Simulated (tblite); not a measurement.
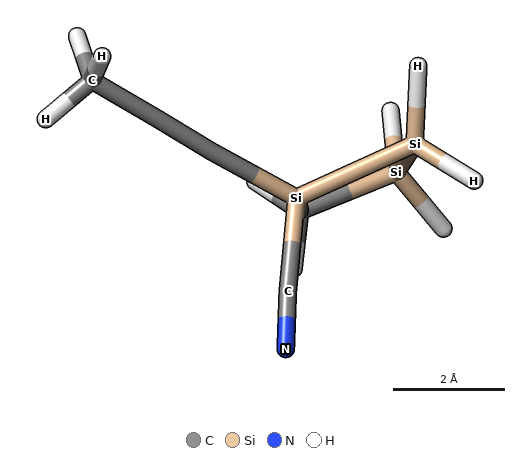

Figure 1. The structure as given in the input (stick view, seen at a tilt).

# C$_{5}$H$_{9}$NSi$_{3}$: frequency calculation

C$_{5}$H$_{9}$NSi$_{3}$, computed with GFN2-xTB harmonic vibrations, gas phase (tblite 0.8.0).

It belongs to a series of runs on one base structure; here: ring closed by a new Si-Si bond.

### Input
```
{"job": {"kind": "ir", "xc": "GFN2-xTB", "basis": "xTB"}, "charge": 0, "multiplicity": 1}
C      3.802402     0.733792     1.048829
C      2.437959     0.654968     0.582068
C      1.303659     0.592861     0.176123
Si    -0.455754     0.491497    -0.372799
C     -0.514243     1.776542    -1.734265
N     -0.607581     2.571028    -2.555760
C     -0.926585    -1.227438    -1.141347
Si    -2.534959    -1.704797    -0.180697
Si    -2.325334     0.287567     1.038036
H      3.896842     1.531398     1.785610
H      4.095689    -0.210379     1.507750
H      4.468798     0.944034     0.212565
H     -1.085670    -1.172153    -2.217902
H     -0.132325    -1.960456    -1.003075
H     -3.679644    -1.865753    -1.084300
H     -2.380553    -2.983883     0.523585
H     -2.014947     0.220628     2.473070
H     -3.356513     1.326862     0.930853
```

The first line tells a small driver script what to run in tblite; the rest is the geometry in Å.

Hardware: 1 CPU thread, shared host.

Run as:
```bash
OMP_NUM_THREADS=1 python <driver script> task.json out
```

### The program's output
```
mode    cm-1     km/mol
  1     -22.1      0.02
  2      30.0      0.51
  3      52.0      2.33
  4      56.0      2.24
  5      77.0      4.25
  6     116.3      3.40
  7     185.0     20.96
  8     203.5     12.89
  9     266.0      0.86
 10     297.9     20.62
 11     301.9     16.42
 12     309.5      3.79
 13     314.4      2.07
 14     331.6     13.78
 15     362.9     12.07
 16     373.7      0.26
 17     422.0      2.87
 18     429.5      2.32
 19     495.9      5.17
 20     507.8    255.38
 21     585.0     52.68
 22     594.5     61.19
 23     629.0    222.91
 24     665.4    129.12
 25     688.1    149.18
 26     713.7    251.40
 27     800.6    269.45
 28     821.6    170.14
 29     961.7      0.54
 30    1013.3      5.60
 31    1014.4      6.32
 32    1103.1      7.45
 33    1111.6     42.96
 34    1382.2      2.11
 35    1446.9      6.46
 36    1448.0      6.91
 37    1473.0      2.34
 38    2170.2    149.14
 39    2186.4    156.78
 40    2199.5    787.05
 41    2211.8    298.75
 42    2309.3    245.83
 43    2334.8     89.20
 44    2979.0     30.58
 45    2993.8      9.82
 46    3002.1     17.81
 47    3003.6     15.40
 48    3010.1     25.75
```

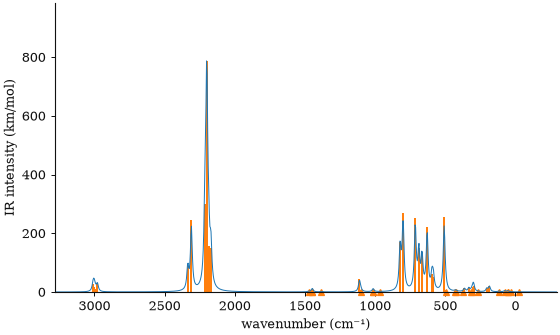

Figure 2. Harmonic infrared spectrum, unscaled: sticks (degenerate modes added up, dark ones marked on the axis) with a Lorentzian envelope of 16 cm⁻¹ full width, scaled to the tallest stick; imaginary modes are drawn at negative wavenumbers. 48 modes from 22i to 3010 cm⁻¹, 1 imaginary beyond 8i (22i cm⁻¹): not a clean minimum; so soft a mode can be a shallow saddle, an incomplete relaxation or noise of the force constants. The strongest line is at 2200 cm⁻¹ (787 km/mol).

### Summary

- outcome: converged
- total energy: −632.1276 eV
- zero-point energy: 71.4580 kcal/mol
- wall time: 1.7 s
- peak memory: 0.18 GiB

Hardware: one thread of Arm Neoverse N1. The machine was shared with other jobs.
